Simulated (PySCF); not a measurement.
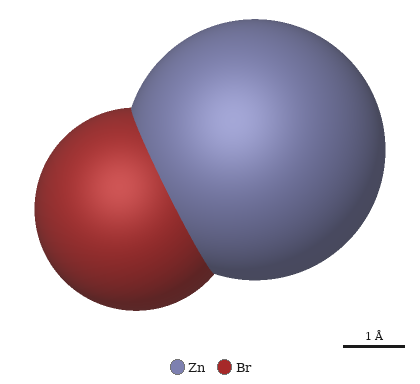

A diatomic species, drawn at its r2SCAN/pcseg-1 bond length. Charge +1, singlet. Program: PySCF 2.14.0; non-relativistic.

Give the equilibrium distance, the harmonic wavenumber and the dissociation energy to ground-configuration atoms with B97-3/3-21G; CAM-B3LYP/pcseg-1; MP2/3-21G; MP2/pcseg-1; PBE0/3-21G; PBE0/pcseg-1; SCS-MP2/3-21G; r2SCAN/3-21G; r2SCAN/pcseg-1.

The species is ZnBr⁺.

```csv
level,r_e (Å),ω_e (cm⁻¹),D_e (eV)
B97-3/3-21G,2.236,335,2.85
CAM-B3LYP/pcseg-1,2.196,347,2.23
MP2/3-21G,2.271,324,2.11
MP2/pcseg-1,2.190,367,2.37
PBE0/3-21G,2.226,334,2.78
PBE0/pcseg-1,2.199,344,2.38
SCS-MP2/3-21G,2.276,320,2.08
r2SCAN/3-21G,2.218,341,3.02
r2SCAN/pcseg-1,2.191,347,2.51
```
